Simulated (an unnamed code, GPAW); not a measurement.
# Geometry or basis: what sets the conductance of a Li chain with a Na atom bridging one bond

How well does a Li chain with a Na atom bridging one bond conduct once its atoms have relaxed, and how much do cheaper levels lose?

Main program and level: GPAW 26.7.0 and the unnamed code; unnamed-code plane waves; relaxation of the junction with the lead ends held, in the first sound run; inputs show where later runs differ.

## Step 1: The starting structure

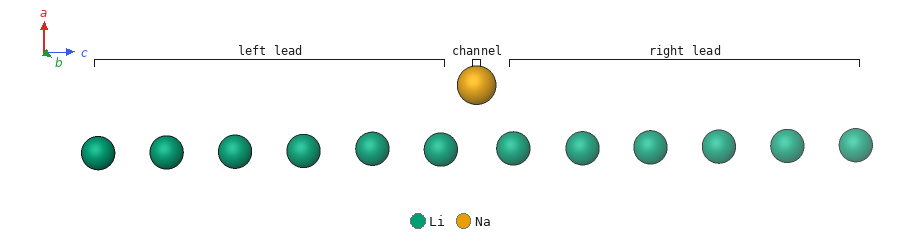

The cell as given, from the side, with the c axis across the page (lithium teal, sodium orange).

The cell holds 13 atoms: 12 Li and 1 Na. Cell: a = 9.000 Å, b = 9.000 Å, c = 35.600 Å, α = 90.0°, β = 90.0°, γ = 90.0°. Regions: left lead, 6 atoms (6 Li); channel, 1 atom (1 Na); right lead, 6 atoms (6 Li). Vacuum lies along a and b. The structure is stacked along c, and the current runs across the ab planes.

## Step 2: Relaxation

Transmission follows bond lengths closely, so the atoms between the held lead ends are relaxed first, from a slightly shaken start that lets symmetry break.

The input, input.yaml:

```yaml
crystal:
  lattice:
    - [9.0, 0.0, 0.0]
    - [0.0, 9.0, 0.0]
    - [0.0, 0.0, 35.6]
  atoms:
    - { symbol: Li, position: [0.5, 0.5, 0.0414325843] }
    - { symbol: Li, position: [0.5, 0.5, 0.1242977528] }
    - { symbol: Li, position: [0.5, 0.5, 0.2071629213] }
    - { symbol: Li, position: [0.5, 0.5, 0.2900280899] }
    - { symbol: Li, position: [0.5060891885, 0.4897388936, 0.3737006157] }
    - { symbol: Li, position: [0.5002321241, 0.5043941667, 0.4560833954] }
    - { symbol: Na, position: [0.8054089191, 0.5001058125, 0.4995649752] }
    - { symbol: Li, position: [0.5019349497, 0.5014403562, 0.5439408657] }
    - { symbol: Li, position: [0.4991756539, 0.5023981356, 0.6277002663] }
    - { symbol: Li, position: [0.5, 0.5, 0.7099719101] }
    - { symbol: Li, position: [0.5, 0.5, 0.7928370787] }
    - { symbol: Li, position: [0.5, 0.5, 0.8757022472] }
    - { symbol: Li, position: [0.5, 0.5, 0.9585674157] }
kpoints:
  mp_grid: { grid: [1, 1, 2] }
hamiltonian:
  xc: pbe
scf:
  occupations: { method: fermi_dirac, width: 0.1 }
relax:
  f_tol: 0.03
  max_steps: 80
  constraints: [{ sites: [0, 1, 2, 3, 9, 10, 11, 12] }]
```

On the command line:

```
> dft run input.yaml --threads 4 --pin off --max-ram 8192MiB --backend cpu --events-out ev --progress --plain --runs-dir out
```

Numbers of over 12 decimals in the logs are rounded to 6 here.

The program printed:

```text
Engine: dft, aarch64-unknown-linux-gnu
Pseudopotentials: kind: paw
Pseudopotential: Li, paw, valence charge 3, recommended cutoff 420 eV (normal), Li.paw
Pseudopotential: Na, paw, valence charge 9, recommended cutoff 420 eV (normal), Na.paw
Functional definition: PBE
  parameter kappa = 0.804
  parameter beta = 0.066725
  exchange = pbe_x(kappa = kappa, mu = beta*pi^2/3)
  correlation = pbe_c(beta = beta)
Crystal: 13 atoms, lattice volume = 2883.600 Å³
Basis set: ecut = 420 eV, 56259 PW (Γ), exchange–correlation on 128×128×480 points (8 copies of the dense FFT grid, shifted against one another)
Bands: 36, of which v1, the nominal top of the filled ones, is band 23 counted from 1 (22 counted from 0)
Symmetry: 1 space group operations
Space group: P1 (ITA 1), of the structure as read, at distance tolerance 1.4e-4 Å
k-points: 2
Non-local potential: Li, projectors of the file, l = 0: 3, l = 1: 2, l = 2: 1
Non-local potential: Na, projectors of the file, l = 0: 3, l = 1: 2, l = 2: 1
PAW form: soft (Blöchl's): semilocal exchange-correlation on the pseudo side does not see the compensation charge
PAW one-centre angular grid: Li, 110 points (default); XC on 64 Gauss nodes
PAW one-centre angular grid: Na, 110 points (default); XC on 64 Gauss nodes
Initial density: superposition of atomic densities (neutral atoms: chi_scale 0, normalization atom), corrected by the library's trained network
Initial wavefunctions: pseudopotential atomic-orbital guess
Functional: x = pbe(κ = 0.804, μ = 0.219515), c = pbe(β = 0.066725)
SCF iter   1: F=—  HF=-3930.373181 eV  |F-HF|=—  |Δ(HF+E_count)|=         —  Δρ=1.11e-3  dr2=1.65e0  ethr=1.77e-3  ⟨swp⟩=17.5  Hψ=593  notcnv=0
preconditioner: auto → LDOS  [metal: Δε(μ)=0.211 eV  Ē_g=1.781 eV  σ=0.100 eV  W_gap=0.48  n_scr=110 (ndim 8)  ℏωp=2.5 eV  f_vac=0.564  D(μ)=7.74/eV (n_scr^D=6)  β→1.0]
SCF iter   2: F=—  HF=-3930.238994 eV  |F-HF|=—  |Δ(HF+E_count)|=   1.34e-1  Δρ=5.79e-4  dr2=4.92e-2  ethr=1.77e-3  ⟨swp⟩=3.0  Hψ=124  notcnv=0
SCF iter   3: F=—  HF=-3930.242796 eV  |F-HF|=—  |Δ(HF+E_count)|=   3.80e-3  Δρ=2.15e-4  dr2=5.49e-3  ethr=1.09e-4  ⟨swp⟩=2.0  Hψ=102  notcnv=0
SCF iter   4: F=—  HF=-3930.243725 eV  |F-HF|=—  |Δ(HF+E_count)|=   9.29e-4  Δρ=1.04e-4  dr2=1.25e-3  ethr=1.22e-5  ⟨swp⟩=2.0  Hψ=98  notcnv=0
SCF iter   5: F=—  HF=-3930.243842 eV  |F-HF|=—  |Δ(HF+E_count)|=   1.16e-4  Δρ=4.41e-5  dr2=1.72e-4  ethr=2.79e-6  ⟨swp⟩=1.0  Hψ=72  notcnv=0
SCF iter   6: F=-3930.243876 eV  HF=-3930.243877 eV  |F-HF|=1.09e-6  |Δ(HF+E_count)|=   3.52e-5  Δρ=1.25e-5  dr2=1.52e-5  ethr=5.00e-8  ⟨swp⟩=4.0  Hψ=240  notcnv=0
SCF 1 converged in 6 iterations: F = -3930.243876 eV  dr2 = 1.52e-5
  greatest PAW one-centre occupation: 1.000 electrons in one spin orbital (limit 2), on the Li atom at site 3 (counted from 0), in its partial waves of l = 0
relax step   1: F+E_penalty+E_count = -3930.24387568 eV  Δ(F+E_penalty+E_count) = +0.000e0 eV  max|allowed force component| = 4.696e-2 eV/Å  Δτ_max = 0.0000 Å  (6 SCF iters, dr2 threshold 2.25e-5 eV, accepted)
Initial density: handed on by an earlier stage of this run
Initial wavefunctions: those handed on with the density
iter 1 solved again at ethr=3.56e-5 eV; its pass at ethr=3.10e-3 eV (dr2=1.60e-2 eV) is discarded
SCF iter   1: F=—  HF=-3930.261089 eV  |F-HF|=—  |Δ(HF+E_count)|=         —  Δρ=2.76e-4  dr2=7.42e-3  ethr=3.56e-5  ⟨swp⟩=1.0  Hψ=271  notcnv=0
preconditioner: auto → LDOS  [metal: Δε(μ)=0.218 eV  Ē_g=1.764 eV  σ=0.100 eV  W_gap=0.50  n_scr=110 (ndim 8)  ℏωp=2.5 eV  f_vac=0.548  D(μ)=7.92/eV (n_scr^D=10)  β→1.0]
SCF iter   2: F=—  HF=-3930.261113 eV  |F-HF|=—  |Δ(HF+E_count)|=   2.39e-5  Δρ=9.57e-5  dr2=1.18e-3  ethr=1.65e-5  ⟨swp⟩=2.0  Hψ=85  notcnv=0
SCF iter   3: F=—  HF=-3930.261351 eV  |F-HF|=—  |Δ(HF+E_count)|=   2.38e-4  Δρ=3.64e-5  dr2=1.16e-4  ethr=2.61e-6  ⟨swp⟩=2.0  Hψ=87  notcnv=0
SCF iter   4: F=—  HF=-3930.261441 eV  |F-HF|=—  |Δ(HF+E_count)|=   8.96e-5  Δρ=1.36e-5  dr2=1.33e-5  ethr=2.57e-7  ⟨swp⟩=2.0  Hψ=93  notcnv=0
SCF iter   5: F=—  HF=-3930.261470 eV  |F-HF|=—  |Δ(HF+E_count)|=   2.98e-5  Δρ=4.90e-6  dr2=2.12e-6  ethr=2.95e-8  ⟨swp⟩=2.0  Hψ=98  notcnv=0
SCF iter   6: F=—  HF=-3930.261471 eV  |F-HF|=—  |Δ(HF+E_count)|=   8.58e-7  Δρ=1.02e-6  dr2=1.38e-7  ethr=4.71e-9  ⟨swp⟩=2.0  Hψ=95  notcnv=0
SCF iter   7: F=-3930.261471 eV  HF=-3930.261471 eV  |F-HF|=2.91e-9  |Δ(HF+E_count)|=   9.56e-8  Δρ=5.72e-7  dr2=1.10e-8  ethr=2.22e-10  ⟨swp⟩=5.0  Hψ=205  notcnv=0
SCF 2 converged in 7 iterations: F = -3930.261471 eV  dr2 = 1.10e-8
  greatest PAW one-centre occupation: 1.000 electrons in one spin orbital (limit 2), on the Li atom at site 5 (counted from 0), in its partial waves of l = 0
relax step   2: F+E_penalty+E_count = -3930.26147142 eV  Δ(F+E_penalty+E_count) = -1.760e-2 eV  max|allowed force component| = 6.618e-2 eV/Å  Δτ_max = 0.1150 Å  (7 SCF iters, accepted)
SCF iter   1: F=—  HF=-3930.289093 eV  |F-HF|=—  |Δ(HF+E_count)|=         —  Δρ=3.49e-4  dr2=3.06e-2  ethr=2.90e-4  ⟨swp⟩=4.0  Hψ=210  notcnv=0
preconditioner: auto → LDOS  [insulator: Δε(μ)=0.227 eV  Ē_g=1.767 eV  σ=0.100 eV  W_gap=0.51  n_scr=110 (ndim 8)  ℏωp=2.5 eV  f_vac=0.548  D(μ)=7.84/eV (n_scr^D=10)  ε∞_Penn≈3.0  β→1.0]
SCF iter   2: F=—  HF=-3930.291882 eV  |F-HF|=—  |Δ(HF+E_count)|=   2.79e-3  Δρ=1.60e-4  dr2=1.27e-2  ethr=6.81e-5  ⟨swp⟩=2.0  Hψ=104  notcnv=0
SCF iter   3: F=—  HF=-3930.291540 eV  |F-HF|=—  |Δ(HF+E_count)|=   3.43e-4  Δρ=6.09e-5  dr2=1.45e-3  ethr=2.81e-5  ⟨swp⟩=1.0  Hψ=72  notcnv=0
SCF iter   4: F=—  HF=-3930.291720 eV  |F-HF|=—  |Δ(HF+E_count)|=   1.81e-4  Δρ=2.69e-5  dr2=6.67e-5  ethr=3.22e-6  ⟨swp⟩=2.0  Hψ=80  notcnv=0
SCF iter   5: F=—  HF=-3930.291737 eV  |F-HF|=—  |Δ(HF+E_count)|=   1.70e-5  Δρ=9.53e-6  dr2=2.35e-5  ethr=1.48e-7  ⟨swp⟩=2.0  Hψ=124  notcnv=0
SCF iter   6: F=—  HF=-3930.291739 eV  |F-HF|=—  |Δ(HF+E_count)|=   2.15e-6  Δρ=3.31e-6  dr2=1.34e-6  ethr=5.23e-8  ⟨swp⟩=1.5  Hψ=95  notcnv=0
SCF iter   7: F=-3930.291740 eV  HF=-3930.291740 eV  |F-HF|=1.06e-8  |Δ(HF+E_count)|=   2.01e-7  Δρ=7.62e-7  dr2=3.65e-8  ethr=2.22e-10  ⟨swp⟩=4.0  Hψ=285  notcnv=0
SCF 3 converged in 7 iterations: F = -3930.291740 eV  dr2 = 3.65e-8
relax step   3: F+E_penalty+E_count = -3930.29173969 eV  Δ(F+E_penalty+E_count) = -3.027e-2 eV  max|allowed force component| = 8.555e-2 eV/Å  Δτ_max = 0.1614 Å  (7 SCF iters, accepted)
[... from here on, the SCF cycles and remarks between the steps are left out ...]
relax step   4: F+E_penalty+E_count = -3930.33199093 eV  Δ(F+E_penalty+E_count) = -4.025e-2 eV  max|allowed force component| = 9.003e-2 eV/Å  Δτ_max = 0.1949 Å  (6 SCF iters, dr2 threshold 7.32e-6 eV, accepted)
relax step   5: F+E_penalty+E_count = -3930.38050238 eV  Δ(F+E_penalty+E_count) = -4.851e-2 eV  max|allowed force component| = 8.108e-2 eV/Å  Δτ_max = 0.1987 Å  (6 SCF iters, dr2 threshold 8.11e-6 eV, accepted)
relax step   6: F+E_penalty+E_count = -3930.42238042 eV  Δ(F+E_penalty+E_count) = -4.188e-2 eV  max|allowed force component| = 7.006e-2 eV/Å  Δτ_max = 0.1941 Å  (6 SCF iters, dr2 threshold 5.33e-6 eV, accepted)
relax step   7: F+E_penalty+E_count = -3930.44749829 eV  Δ(F+E_penalty+E_count) = -2.512e-2 eV  max|allowed force component| = 5.903e-2 eV/Å  Δτ_max = 0.1959 Å  (6 SCF iters, dr2 threshold 3.66e-6 eV, accepted)
relax step   8: F+E_penalty+E_count = -3930.46310257 eV  Δ(F+E_penalty+E_count) = -1.560e-2 eV  max|allowed force component| = 1.980e-2 eV/Å  Δτ_max = 0.1907 Å  (5 SCF iters, dr2 threshold 2.47e-6 eV, accepted)
relax step   9: F+E_penalty+E_count = -3930.46310306 eV  Δ(F+E_penalty+E_count) = -4.912e-7 eV  max|allowed force component| = 1.965e-2 eV/Å  Δτ_max = 0.0000 Å  (3 SCF iters, accepted)
relax step  10: F+E_penalty+E_count = -3930.46495060 eV  Δ(F+E_penalty+E_count) = -1.848e-3 eV  max|allowed force component| = 1.717e-2 eV/Å  Δτ_max = 0.0839 Å  (7 SCF iters, accepted)
relax step  11: F+E_penalty+E_count = -3930.46573862 eV  Δ(F+E_penalty+E_count) = -7.880e-4 eV  max|allowed force component| = 8.751e-3 eV/Å  Δτ_max = 0.0623 Å  (6 SCF iters, accepted)
SCF iter   1: F=—  HF=-3930.465707 eV  |F-HF|=—  |Δ(HF+E_count)|=         —  Δρ=1.01e-4  dr2=7.77e-4  ethr=2.16e-5  ⟨swp⟩=3.0  Hψ=158  notcnv=0
preconditioner: auto → LDOS  [insulator: Δε(μ)=0.251 eV  Ē_g=1.799 eV  σ=0.100 eV  W_gap=0.55  n_scr=110 (ndim 8)  ℏωp=2.5 eV  f_vac=0.539  D(μ)=7.41/eV (n_scr^D=6)  ε∞_Penn≈2.9  β→1.0]
SCF iter   2: F=—  HF=-3930.465899 eV  |F-HF|=—  |Δ(HF+E_count)|=   1.93e-4  Δρ=2.83e-5  dr2=1.52e-4  ethr=1.73e-6  ⟨swp⟩=2.0  Hψ=101  notcnv=0
SCF iter   3: F=—  HF=-3930.465952 eV  |F-HF|=—  |Δ(HF+E_count)|=   5.22e-5  Δρ=9.08e-6  dr2=7.22e-6  ethr=3.37e-7  ⟨swp⟩=2.0  Hψ=93  notcnv=0
SCF iter   4: F=—  HF=-3930.465999 eV  |F-HF|=—  |Δ(HF+E_count)|=   4.76e-5  Δρ=3.37e-6  dr2=1.14e-6  ethr=1.60e-8  ⟨swp⟩=3.5  Hψ=141  notcnv=0
SCF iter   5: F=—  HF=-3930.466000 eV  |F-HF|=—  |Δ(HF+E_count)|=   2.73e-7  Δρ=1.35e-6  dr2=1.53e-7  ethr=2.53e-9  ⟨swp⟩=2.0  Hψ=91  notcnv=0
SCF iter   6: F=-3930.466000 eV  HF=-3930.466000 eV  |F-HF|=2.11e-9  |Δ(HF+E_count)|=   6.41e-8  Δρ=4.39e-7  dr2=1.18e-8  ethr=2.22e-10  ⟨swp⟩=5.0  Hψ=205  notcnv=0
SCF 12 converged in 6 iterations: F = -3930.466000 eV  dr2 = 1.18e-8
relax step  12: F+E_penalty+E_count = -3930.46599963 eV  Δ(F+E_penalty+E_count) = -2.610e-4 eV  max|allowed force component| = 3.093e-3 eV/Å  Δτ_max = 0.0508 Å  (6 SCF iters, accepted)
SCF converged after 6 iterations
Free energy (F): -3930.466000 eV
Harris-Foulkes:  -3930.466000 eV  (|F-HF|=2.11e-9)
Internal energy: -3930.216170 eV  (E = F + TS)
E sigma→0 (E₀):  -3930.341085 eV
Entropy (-TS):   -0.249829 eV (-19.218 meV/atom)
Fermi energy:    -2.580061 eV
--- Per-component energies (eV) ---
  E_band       = -1539.570041
  E_kinetic    = 356.340827
  E_local      = -5129.156097  (includes V_loc(G=0)·N_el)
  E_nonlocal   = -284.509807
  E_hartree    = 1945.108988
  E_xc         = -142.055297
  E_vxc        = -182.145384  (∫ρ·V_xc dr)
  E_paw        = -514.658865  (= ΣΔE_a)
  E_vpaw       = -190.315296  (= ΣTr[D̂ρ^β])
  E_aug_tail   = 0.000125  (compensation charges beyond the density's cutoff)
  E_ewald      = -161.286043
  E_smearing   = -0.249829  (= −TS)
  E_closure    = -0.000000  (closes the sum)
  Σ components = -3930.466000   (vs F -3930.466000, Δ=0.00e0)
--- Forces (eV/Å), atoms counted from 1 ---
  atom   1  Li     0.00005264    -0.00000084     0.00528263
  atom   2  Li    -0.00389365     0.00024078    -0.00834029
  atom   3  Li     0.02504360    -0.00176701     0.02275313
  atom   4  Li    -0.02208468     0.00266627     0.19316734
  atom   5  Li     0.00145203    -0.00141773    -0.00145792
  atom   6  Li    -0.00081729    -0.00006045    -0.00102095
  atom   7  Na    -0.00012757    -0.00055349    -0.00043983
  atom   8  Li    -0.00249103     0.00141038    -0.00309316
  atom   9  Li     0.00121371    -0.00080285     0.00226390
  atom  10  Li    -0.01606400     0.00166966    -0.18842723
  atom  11  Li     0.02081333    -0.00161029    -0.02455374
  atom  12  Li    -0.00315111     0.00022911     0.00936959
  atom  13  Li     0.00005248    -0.00000168    -0.00549665
  max |Σ_I F_I| component: 6.82e-6 eV/Å
--- Relaxed structure (12 steps of the walk, 12 accepted, 0 SCFs on fresh bases) ---
  F+E_penalty+E_count = -3930.46599963 eV   max|allowed force component| = 3.093e-3 eV/Å
  atoms:
    - { symbol: Li, position: [0.5, 0.5, 0.041433] }
    - { symbol: Li, position: [0.5, 0.5, 0.124298] }
    - { symbol: Li, position: [0.5, 0.5, 0.207163] }
    - { symbol: Li, position: [0.5, 0.5, 0.2900280899] }
    - { symbol: Li, position: [0.643302, 0.490805, 0.372412] }
    - { symbol: Li, position: [0.434607, 0.508108, 0.438009] }
    - { symbol: Na, position: [0.695957, 0.485113, 0.495816] }
    - { symbol: Li, position: [0.430372, 0.506923, 0.552863] }
    - { symbol: Li, position: [0.618320, 0.491268, 0.623606] }
    - { symbol: Li, position: [0.5, 0.5, 0.709972] }
    - { symbol: Li, position: [0.5, 0.5, 0.7928370787] }
    - { symbol: Li, position: [0.5, 0.5, 0.875702] }
    - { symbol: Li, position: [0.5, 0.5, 0.958567] }
```

Elapsed: 68 s, on 4 threads of Arm Neoverse N1, shared host; peak memory 2 GiB; 4.3 min of CPU time.

Step by step:

| step | energy less that of the first step (eV) | largest force component (eV/Å) |
| --- | --- | --- |
| 1 | 0.0000 | 0.0470 |
| 2 | -0.0176 | 0.0662 |
| 3 | -0.0479 | 0.0856 |
| 4 | -0.0881 | 0.0900 |
| 5 | -0.1366 | 0.0811 |
| 6 | -0.1785 | 0.0701 |
| 7 | -0.2036 | 0.0590 |
| 8 | -0.2192 | 0.0198 |
| 9 | -0.2192 | 0.0196 |
| 10 | -0.2211 | 0.0172 |
| 11 | -0.2219 | 0.0088 |
| 12 | -0.2221 | 0.0031 |

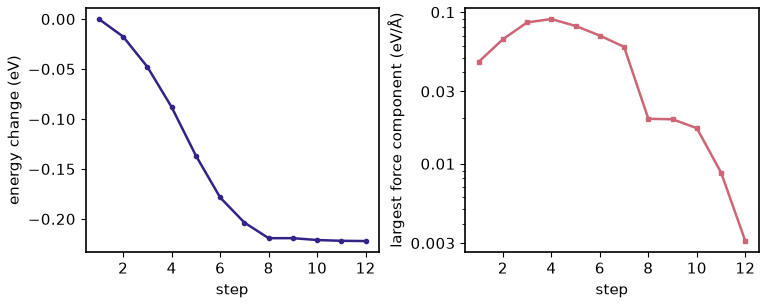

Energy and largest force along the relaxation.

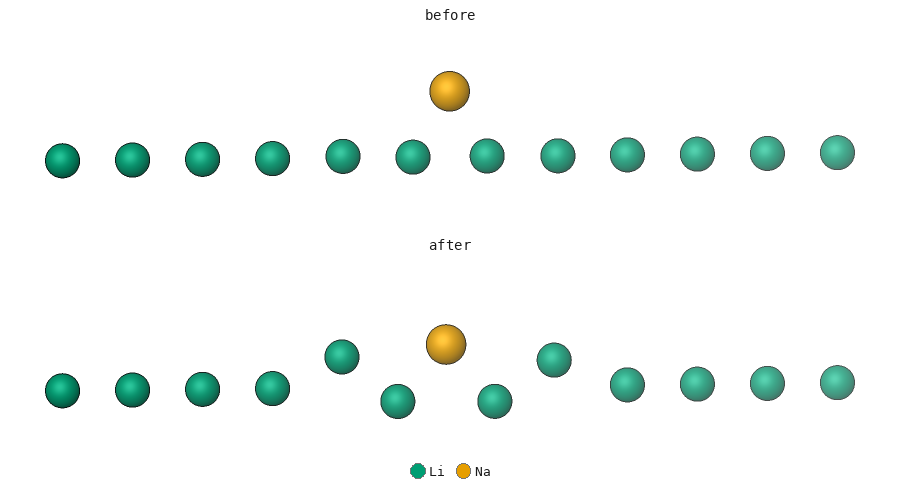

The structure before and after the relaxation, drawn at the same scale.

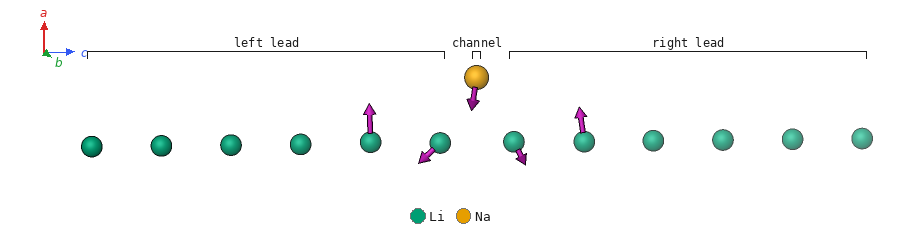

Displacements in the relaxation, scaled; the longest in the cell stands for 1.24 Å.

The atoms that moved most (Å):

| atom | dx | dy | dz | length |
| --- | --- | --- | --- | --- |
| Li5 | 1.235 | 0.010 | -0.046 | 1.236 |
| Li9 | 1.072 | -0.100 | -0.146 | 1.087 |
| Na7 | -0.985 | -0.135 | -0.133 | 1.003 |
| Li6 | -0.591 | 0.033 | -0.643 | 0.874 |
| Li8 | -0.644 | 0.049 | 0.318 | 0.720 |

The relaxed structure:

```cif
data_structure
_symmetry_space_group_name_H-M 'P 1'
_symmetry_Int_Tables_number 1
_cell_length_a 9.0000
_cell_length_b 9.0000
_cell_length_c 35.6000
_cell_angle_alpha 90.000
_cell_angle_beta 90.000
_cell_angle_gamma 90.000
_cell_volume 2883.60
loop_
_atom_site_label
_atom_site_type_symbol
_atom_site_fract_x
_atom_site_fract_y
_atom_site_fract_z
_atom_site_occupancy
Li1 Li 0.50000 0.50000 0.04143 1
Li2 Li 0.50000 0.50000 0.12430 1
Li3 Li 0.50000 0.50000 0.20716 1
Li4 Li 0.50000 0.50000 0.29003 1
Li5 Li 0.64330 0.49081 0.37241 1
Li6 Li 0.43461 0.50811 0.43801 1
Na7 Na 0.69596 0.48511 0.49582 1
Li8 Li 0.43037 0.50692 0.55286 1
Li9 Li 0.61832 0.49127 0.62361 1
Li10 Li 0.50000 0.50000 0.70997 1
Li11 Li 0.50000 0.50000 0.79284 1
Li12 Li 0.50000 0.50000 0.87570 1
Li13 Li 0.50000 0.50000 0.95857 1
```

Numbers from this step:

* free energy: -3930.4660 eV
* smearing term TS: 0.2498 eV
* symmetry operations: 1

The relaxation lowered the energy of the cell by 0.222 eV.

(Part 1 of 4 ends here.)

[Logs are printed without paths, hosts, clocks, repeated set-up lines and the standing remarks that a program may print on its own settings, such as how far it seeks lower states.]

[Hosts, paths, dates, database ids (printed as entryN), source tags and the programs' standing remarks are cut or masked in the printed files.]
